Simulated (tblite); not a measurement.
**Geometry relaxation of C₄H₉BrFSi (part 3 of 4)**

The same run, continued: C₄H₉BrFSi, multiplicity 2; GFN2-xTB geometry optimisation, gas phase (tblite 0.8.0). It belongs to a series of runs on one base structure; here: H removed from sp3 C.

Geometry of the input (Å):
```
C  -1.1406  1.5391  0.1714
Si -0.3465  -0.0637  -0.3117
C  -1.4083  -1.4454  0.3676
Br -3.2546  -0.8836  0.4458
C  1.2828  -0.1930  0.6060
C  2.4738  -0.1956  -0.3204
F  2.9501  1.0776  -0.5684
H  -1.8853  1.3666  0.9868
H  -0.3502  2.2363  0.4995
H  -1.7295  1.9125  -0.6971
H  -0.1878  -0.1583  -1.7562
H  -1.2716  -2.3885  -0.2105
H  -1.0764  -1.6584  1.4136
H  1.3107  -1.0740  1.2486
H  1.3656  0.7578  1.2187
H  3.2603  -0.8204  0.1624
```

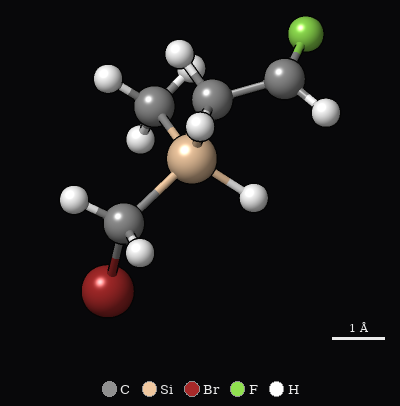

Figure 1. The geometry at step 93 of the log (ball-and-stick view, seen at a tilt).

## Trajectory as extended XYZ, continued
```
16
Properties=species:S:1:pos:R:3:forces:R:3 step=70 energy=-642.35879
C    -1.0806    1.6162    0.1743   -0.0240   0.0270  -0.0030
Si   -0.2830   -0.0706   -0.1563   -0.0110   0.0150  -0.0050
C    -1.4384   -1.4768    0.4463    0.0070  -0.0170   0.0110
Br   -3.1893   -1.2532   -0.3984    0.0000  -0.0030  -0.0030
C     1.4042   -0.2155    0.8208   -0.0260  -0.0150  -0.0220
C     2.5517   -0.0522   -0.0604    0.0090   0.0420  -0.0070
F     2.8424    1.2135   -0.4553   -0.0330  -0.0370   0.0070
H    -1.4102    1.7163    1.2070    0.0210  -0.0070  -0.0120
H    -0.3857    2.4252   -0.0321    0.0130  -0.0080   0.0060
H    -1.9508    1.7618   -0.4605   -0.0040  -0.0020   0.0140
H    -0.0811   -0.3164   -1.5899    0.0420   0.0070  -0.0010
H    -1.0929   -2.4640    0.1462   -0.0060   0.0290   0.0440
H    -1.6253   -1.4794    1.5176    0.0220   0.0120  -0.0200
H     1.4591   -1.1829    1.3146    0.0270  -0.0240  -0.0180
H     1.4243    0.5665    1.5797   -0.0390  -0.0210  -0.0120
H     2.8482   -0.7797   -0.7976    0.0040   0.0030   0.0200
16
Properties=species:S:1:pos:R:3:forces:R:3 step=74 energy=-642.36274
C    -1.0713    1.6152    0.1797    0.0060  -0.0370  -0.0130
Si   -0.2820   -0.0756   -0.1556   -0.0560   0.0040  -0.0590
C    -1.4525   -1.4629    0.4583    0.0200   0.0140  -0.0010
Br   -3.1607   -1.3010   -0.4802   -0.0030  -0.0020   0.0010
C     1.4027   -0.2415    0.8079    0.0300   0.0080   0.0520
C     2.5480   -0.0426   -0.0700   -0.0330   0.0140   0.0670
F     2.8361    1.2377   -0.4083   -0.0080   0.0260  -0.0300
H    -1.3421    1.7397    1.2271    0.0270   0.0060  -0.0350
H    -0.3912    2.4177   -0.0905   -0.0140   0.0110   0.0220
H    -1.9762    1.7327   -0.4104   -0.0100   0.0350   0.0140
H    -0.0744   -0.3121   -1.5912    0.0130  -0.0090   0.0260
H    -1.0833   -2.4591    0.2318    0.0000  -0.0250   0.0070
H    -1.6884   -1.4103    1.5176    0.0050   0.0170   0.0110
H     1.4723   -1.2120    1.2921    0.0050  -0.0840  -0.0690
H     1.4144    0.5212    1.5841   -0.0060   0.0510   0.0240
H     2.8410   -0.7382   -0.8363    0.0250  -0.0280  -0.0190
16
Properties=species:S:1:pos:R:3:forces:R:3 step=77 energy=-642.36562
C    -1.0639    1.6151    0.1827    0.0090   0.0130  -0.0210
Si   -0.2907   -0.0784   -0.1685    0.0620  -0.0530   0.0330
C    -1.4735   -1.4432    0.4699   -0.0060  -0.0620   0.0160
Br   -3.1411   -1.3783   -0.5568    0.0280   0.0310   0.0350
C     1.4049   -0.2700    0.7906    0.0020   0.0140   0.0120
C     2.5557   -0.0296   -0.0693   -0.0300   0.0360   0.0060
F     2.8374    1.2657   -0.3590   -0.0280  -0.0160  -0.0130
H    -1.2606    1.7590    1.2444    0.0070   0.0060  -0.0490
H    -0.4080    2.4157   -0.1475    0.0000   0.0020   0.0280
H    -2.0060    1.7229   -0.3487   -0.0090   0.0170   0.0280
H    -0.0795   -0.3187   -1.5985    0.0040  -0.0220  -0.0390
H    -1.0896   -2.4512    0.3310    0.0210   0.0270   0.0080
H    -1.7565   -1.3213    1.5132   -0.0140   0.0080  -0.0330
H     1.4857   -1.2588    1.2409   -0.0370   0.0220  -0.0840
H     1.4018    0.4741    1.5865    0.0070  -0.0210   0.0340
H     2.8761   -0.6939   -0.8547   -0.0160  -0.0050   0.0380
16
Properties=species:S:1:pos:R:3:forces:R:3 step=80 energy=-642.36825
C    -1.0635    1.6168    0.1789    0.0040   0.0110  -0.0130
Si   -0.2855   -0.0787   -0.1608   -0.0220   0.0400  -0.0370
C    -1.4675   -1.4463    0.4701    0.0080   0.0130  -0.0030
Br   -3.1396   -1.3704   -0.5415   -0.0060   0.0250  -0.0070
C     1.4053   -0.2693    0.7982   -0.0390   0.0110  -0.0190
C     2.5493   -0.0272   -0.0672    0.0150  -0.0180   0.0030
F     2.8142    1.2642   -0.3801   -0.0060   0.0460  -0.0290
H    -1.2730    1.7676    1.2355    0.0030  -0.0230   0.0190
H    -0.4066    2.4195   -0.1409    0.0330   0.0060  -0.0130
H    -2.0009    1.7266   -0.3596   -0.0110  -0.0020  -0.0010
H    -0.0724   -0.3136   -1.5931    0.0010  -0.0270  -0.0150
H    -1.0790   -2.4481    0.3171    0.0190  -0.0530   0.0140
H    -1.7470   -1.3327    1.5134    0.0000  -0.0030   0.0280
H     1.4836   -1.2656    1.2281   -0.0110   0.0180   0.0030
H     1.4017    0.4709    1.5974    0.0150  -0.0540   0.0520
H     2.8732   -0.7047   -0.8395   -0.0030   0.0080   0.0190
16
Properties=species:S:1:pos:R:3:forces:R:3 step=83 energy=-642.37055
C    -1.0562    1.6210    0.1744   -0.0280   0.0030   0.0160
Si   -0.2852   -0.0771   -0.1682   -0.0290   0.0140  -0.0220
C    -1.4717   -1.4372    0.4782    0.0400  -0.0100  -0.0020
Br   -3.1226   -1.4059   -0.5719    0.0110   0.0170   0.0030
C     1.4011   -0.2872    0.7924   -0.0010   0.0150  -0.0120
C     2.5488   -0.0163   -0.0603   -0.0190   0.0590   0.0050
F     2.7775    1.2827   -0.3771   -0.0010   0.0100  -0.0110
H    -1.2323    1.7833    1.2354    0.0140  -0.0330   0.0390
H    -0.4102    2.4220   -0.1704    0.0150   0.0050  -0.0410
H    -2.0148    1.7221   -0.3289    0.0320   0.0080  -0.0280
H    -0.0569   -0.3118   -1.5984   -0.0300  -0.0350  -0.0060
H    -1.0711   -2.4431    0.3718   -0.0260   0.0310   0.0140
H    -1.7756   -1.2859    1.5115    0.0110  -0.0200  -0.0130
H     1.4861   -1.2980    1.1843   -0.0210   0.0100   0.0360
H     1.3905    0.4242    1.6182    0.0130  -0.0650   0.0300
H     2.8850   -0.6840   -0.8348    0.0180  -0.0090  -0.0080
16
Properties=species:S:1:pos:R:3:forces:R:3 step=87 energy=-642.37279
C    -1.0561    1.6273    0.1723    0.0160  -0.0130  -0.0030
Si   -0.2882   -0.0720   -0.1727    0.0080  -0.0090   0.0050
C    -1.4669   -1.4355    0.4802   -0.0150   0.0140   0.0130
Br   -3.1181   -1.4104   -0.5690   -0.0050   0.0120  -0.0200
C     1.3979   -0.2894    0.7895   -0.0050  -0.0130   0.0060
C     2.5467   -0.0050   -0.0575   -0.0010  -0.0020   0.0020
F     2.7617    1.2921   -0.3904   -0.0200   0.0010   0.0070
H    -1.2245    1.7834    1.2364    0.0090   0.0010  -0.0120
H    -0.4096    2.4255   -0.1806    0.0050  -0.0070   0.0080
H    -2.0142    1.7313   -0.3301    0.0030  -0.0010  -0.0060
H    -0.0639   -0.3208   -1.6014   -0.0240  -0.0180  -0.0010
H    -1.0687   -2.4422    0.3831    0.0050   0.0120  -0.0110
H    -1.7770   -1.2810    1.5104    0.0270  -0.0020   0.0190
H     1.4797   -1.3071    1.1641    0.0080  -0.0100  -0.0020
H     1.3901    0.3943    1.6376   -0.0220   0.0120   0.0010
H     2.9036   -0.6815   -0.8158    0.0090   0.0220  -0.0070
16
Properties=species:S:1:pos:R:3:forces:R:3 step=90 energy=-642.37357
C    -1.0524    1.6254    0.1719   -0.0150   0.0000  -0.0360
Si   -0.2872   -0.0739   -0.1745   -0.0080   0.0030  -0.0080
C    -1.4675   -1.4305    0.4844    0.0010  -0.0080  -0.0150
Br   -3.1124   -1.4121   -0.5757    0.0020   0.0100   0.0120
C     1.3954   -0.2964    0.7888   -0.0140   0.0100  -0.0050
C     2.5419    0.0008   -0.0565    0.0310  -0.0320   0.0040
F     2.7451    1.2990   -0.3899   -0.0190   0.0230   0.0050
H    -1.2131    1.7841    1.2364   -0.0030   0.0030  -0.0060
H    -0.4095    2.4222   -0.1876    0.0410   0.0170   0.0070
H    -2.0123    1.7322   -0.3280    0.0120  -0.0200   0.0220
H    -0.0664   -0.3248   -1.6031   -0.0200  -0.0180  -0.0030
H    -1.0660   -2.4363    0.3928   -0.0080   0.0010  -0.0060
H    -1.7750   -1.2701    1.5141   -0.0110  -0.0040   0.0160
H     1.4799   -1.3179    1.1513    0.0160  -0.0070   0.0150
H     1.3805    0.3808    1.6426   -0.0050  -0.0080  -0.0030
H     2.9115   -0.6736   -0.8109   -0.0010   0.0300   0.0010
16
Properties=species:S:1:pos:R:3:forces:R:3 step=93 energy=-642.37447
C    -1.0479    1.6244    0.1663    0.0150   0.0050   0.0080
Si   -0.2868   -0.0757   -0.1802    0.0000  -0.0050  -0.0040
C    -1.4666   -1.4281    0.4862    0.0190  -0.0050   0.0050
Br   -3.1116   -1.4018   -0.5716   -0.0110   0.0080   0.0350
C     1.3916   -0.2993    0.7890    0.0170  -0.0100  -0.0110
C     2.5417    0.0047   -0.0504    0.0040   0.0300   0.0110
F     2.7264    1.3045   -0.3927   -0.0160   0.0120   0.0210
H    -1.2093    1.7770    1.2316   -0.0040   0.0080   0.0070
H    -0.4005    2.4218   -0.1847    0.0190   0.0080  -0.0090
H    -2.0079    1.7342   -0.3304   -0.0020  -0.0040  -0.0120
H    -0.0762   -0.3351   -1.6088   -0.0030  -0.0120   0.0020
H    -1.0679   -2.4340    0.3904   -0.0020  -0.0200  -0.0110
H    -1.7624   -1.2698    1.5204   -0.0420   0.0000  -0.0200
H     1.4780   -1.3217    1.1487    0.0160  -0.0110   0.0010
H     1.3729    0.3718    1.6478   -0.0120   0.0070  -0.0140
H     2.9190   -0.6637   -0.8053    0.0020  -0.0110  -0.0090
16
Properties=species:S:1:pos:R:3:forces:R:3 step=96 energy=-642.37544
C    -1.0429    1.6232    0.1621    0.0240   0.0090   0.0280
Si   -0.2859   -0.0787   -0.1875    0.0020  -0.0100   0.0100
C    -1.4629   -1.4286    0.4863   -0.0290  -0.0140   0.0120
Br   -3.1200   -1.3849   -0.5517   -0.0240   0.0070   0.0120
C     1.3907   -0.2997    0.7867    0.0020  -0.0150   0.0040
C     2.5445    0.0101   -0.0454   -0.0120   0.0150   0.0050
F     2.7165    1.3112   -0.3905   -0.0040   0.0030   0.0110
H    -1.2125    1.7651    1.2284    0.0070   0.0150  -0.0110
H    -0.3872    2.4215   -0.1756   -0.0250  -0.0230  -0.0040
H    -2.0010    1.7392   -0.3378    0.0240   0.0080  -0.0230
H    -0.0885   -0.3525   -1.6148    0.0170   0.0040  -0.0060
H    -1.0730   -2.4367    0.3764    0.0000  -0.0080   0.0120
H    -1.7533   -1.2745    1.5229   -0.0030  -0.0140  -0.0210
H     1.4784   -1.3214    1.1505    0.0170   0.0160  -0.0150
H     1.3610    0.3743    1.6435    0.0030  -0.0060  -0.0170
H     2.9283   -0.6586   -0.7977    0.0010   0.0130   0.0010
16
Properties=species:S:1:pos:R:3:forces:R:3 step=99 energy=-642.37634
C    -1.0334    1.6234    0.1617   -0.0150  -0.0110  -0.0240
Si   -0.2864   -0.0826   -0.1908   -0.0080  -0.0210   0.0030
C    -1.4660   -1.4249    0.4926   -0.0340  -0.0200  -0.0250
Br   -3.1185   -1.3904   -0.5539   -0.0200  -0.0030   0.0040
C     1.3891   -0.3141    0.7804   -0.0010   0.0180  -0.0010
C     2.5428    0.0216   -0.0403    0.0050  -0.0060  -0.0150
F     2.6884    1.3271   -0.3800    0.0100   0.0150  -0.0010
H    -1.1927    1.7734    1.2281    0.0050   0.0110  -0.0090
H    -0.3830    2.4181   -0.1906    0.0140  -0.0020   0.0010
H    -1.9950    1.7380   -0.3335    0.0250   0.0020   0.0060
H    -0.0965   -0.3611   -1.6188    0.0180   0.0100   0.0060
H    -1.0730   -2.4339    0.3954   -0.0260   0.0100   0.0210
H    -1.7659   -1.2573    1.5234    0.0130  -0.0230   0.0130
H     1.4881   -1.3398    1.1277    0.0010   0.0090   0.0020
H     1.3465    0.3498    1.6444    0.0160  -0.0220   0.0140
H     2.9481   -0.6383   -0.7898   -0.0040   0.0330   0.0050
16
Properties=species:S:1:pos:R:3:forces:R:3 step=103 energy=-642.37807
C    -1.0130    1.6229    0.1519    0.0150  -0.0170   0.0020
Si   -0.2901   -0.0959   -0.1980   -0.0070   0.0010   0.0120
C    -1.4839   -1.4222    0.4976    0.0290   0.0250   0.0520
Br   -3.1316   -1.4022   -0.5532   -0.0030  -0.0160   0.0030
C     1.3879   -0.3360    0.7689    0.0090   0.0050   0.0100
C     2.5415    0.0490   -0.0301   -0.0220   0.0290  -0.0190
F     2.6402    1.3624   -0.3593    0.0160   0.0030   0.0110
H    -1.1523    1.7865    1.2192    0.0010  -0.0110  -0.0060
H    -0.3649    2.4129   -0.2160    0.0220  -0.0340  -0.0160
H    -1.9813    1.7393   -0.3265   -0.0160   0.0130  -0.0160
H    -0.1143   -0.3827   -1.6265    0.0300   0.0100   0.0150
H    -1.0867   -2.4315    0.4343   -0.0490  -0.0260  -0.0440
H    -1.7841   -1.2347    1.5252   -0.0100   0.0060   0.0100
H     1.5065   -1.3680    1.0891   -0.0040  -0.0150  -0.0280
H     1.3308    0.2955    1.6554   -0.0090   0.0200   0.0320
H     2.9878   -0.5864   -0.7759   -0.0030   0.0060  -0.0170
16
Properties=species:S:1:pos:R:3:forces:R:3 step=106 energy=-642.38196
C    -0.9740    1.6024    0.1283    0.0480   0.0660   0.0550
Si   -0.2944   -0.1355   -0.2126    0.0210   0.0970   0.0270
C    -1.5087   -1.4311    0.5025   -0.0130   0.0760   0.0740
Br   -3.1948   -1.3628   -0.4952    0.0860  -0.0190   0.0320
C     1.3859   -0.3434    0.7609   -0.0530  -0.0570   0.0390
C     2.5266    0.1003   -0.0237   -0.0190  -0.0150   0.0370
F     2.5869    1.4228   -0.3179    0.0200   0.0270  -0.0090
H    -1.1160    1.7608    1.1968   -0.0110  -0.0110  -0.0030
H    -0.2988    2.3822   -0.2203   -0.0240  -0.1200  -0.0250
H    -1.9355    1.7554   -0.3513   -0.0280   0.0040  -0.0500
H    -0.1152   -0.4334   -1.6360    0.0260  -0.0180  -0.0210
H    -1.1409   -2.4492    0.4268   -0.0540  -0.0620  -0.0560
H    -1.7718   -1.2366    1.5398   -0.0150  -0.0080  -0.0100
H     1.5353   -1.3770    1.0628    0.0180  -0.0280  -0.0630
H     1.2970    0.2603    1.6643    0.0030   0.0510   0.0080
H     3.0107   -0.5062   -0.7691   -0.0050   0.0190  -0.0340
16
Properties=species:S:1:pos:R:3:forces:R:3 step=109 energy=-642.38779
C    -0.9430    1.5926    0.1154   -0.0690   0.0270  -0.0300
Si   -0.2965   -0.1581   -0.2021    0.0400   0.0230  -0.0120
C    -1.5214   -1.4400    0.5216   -0.0240  -0.0170  -0.0910
Br   -3.2193   -1.3228   -0.4584    0.0860   0.0000   0.0510
C     1.3825   -0.3559    0.7662    0.0320   0.0010   0.0210
C     2.5025    0.1431   -0.0183    0.0020  -0.0220   0.0190
F     2.5209    1.4722   -0.2939    0.0070  -0.0350   0.0120
H    -1.0972    1.7694    1.1786   -0.0120   0.0170  -0.0170
H    -0.2444    2.3425   -0.2449    0.0190  -0.0320   0.0100
H    -1.8913    1.7583   -0.3895   -0.0080   0.0120   0.0180
H    -0.1025   -0.4556   -1.6265   -0.0120  -0.0390   0.0250
H    -1.1829   -2.4677    0.4061   -0.0410   0.0430   0.0230
H    -1.7686   -1.2617    1.5642   -0.0050  -0.0190   0.0100
H     1.5719   -1.3946    1.0270   -0.0190   0.0250  -0.0060
H     1.2782    0.2261    1.6852    0.0360  -0.0490  -0.0400
H     3.0034   -0.4388   -0.7747   -0.0320   0.0650   0.0050
16
Properties=species:S:1:pos:R:3:forces:R:3 step=112 energy=-642.39021
C    -0.9317    1.5932    0.1037   -0.0050  -0.0100   0.0060
Si   -0.2972   -0.1658   -0.1934   -0.0140  -0.0190   0.0070
C    -1.5322   -1.4450    0.5248    0.0250  -0.0080   0.0420
Br   -3.2298   -1.3030   -0.4382    0.0150   0.0210   0.0090
C     1.3861   -0.3611    0.7672    0.0260  -0.0070  -0.0060
C     2.4966    0.1653   -0.0116    0.0140   0.0290  -0.0100
F     2.4936    1.4967   -0.2808   -0.0080  -0.0450   0.0430
H    -1.0925    1.7843    1.1638   -0.0120   0.0100  -0.0250
H    -0.2120    2.3247   -0.2557   -0.0510  -0.0200   0.0030
H    -1.8740    1.7609   -0.4103    0.0050   0.0470  -0.0010
H    -0.1166   -0.4790   -1.6158    0.0110  -0.0330   0.0090
H    -1.2073   -2.4744    0.3970    0.0100   0.0050  -0.0150
H    -1.7696   -1.2891    1.5753    0.0050   0.0310  -0.0420
H     1.5906   -1.4012    1.0073   -0.0200  -0.0010  -0.0040
H     1.2814    0.2002    1.6968    0.0090  -0.0120   0.0060
H     3.0070   -0.3976   -0.7739   -0.0120   0.0150  -0.0220
16
Properties=species:S:1:pos:R:3:forces:R:3 step=115 energy=-642.39352
C    -0.9118    1.5776    0.0885    0.0180   0.0440   0.0470
Si   -0.2985   -0.1914   -0.1955    0.0190   0.0310   0.0400
C    -1.5462   -1.4438    0.5376   -0.0090   0.0130   0.0240
Br   -3.2351   -1.2839   -0.4344   -0.0210   0.0150  -0.0180
C     1.3917   -0.3786    0.7590   -0.0440  -0.0320  -0.0060
C     2.4840    0.2024   -0.0051    0.0330  -0.0430  -0.0240
F     2.4494    1.5420   -0.2170    0.0030   0.0140   0.0320
H    -1.0466    1.7908    1.1496   -0.0200  -0.0320  -0.0610
H    -0.1783    2.2859   -0.2879   -0.0510   0.0170  -0.0180
H    -1.8579    1.7700   -0.4110    0.0310  -0.0070  -0.0020
H    -0.1182   -0.5311   -1.6099    0.0110  -0.0260  -0.0310
H    -1.2384   -2.4784    0.4219    0.0200  -0.0270   0.0130
H    -1.7891   -1.2635    1.5815    0.0190  -0.0010   0.0060
H     1.6162   -1.4206    0.9700    0.0070  -0.0100  -0.0380
H     1.2724    0.1468    1.7065    0.0170   0.0270   0.0240
H     2.9988   -0.3152   -0.7976   -0.0310   0.0190   0.0110
```

The GFN2-xTB geometry optimisation behind this (16 atoms in its input) needed 1 s (wall time) on one thread of Arm Neoverse V2, with a peak memory of 0.18 GiB. The host was shared, so the time is rough.
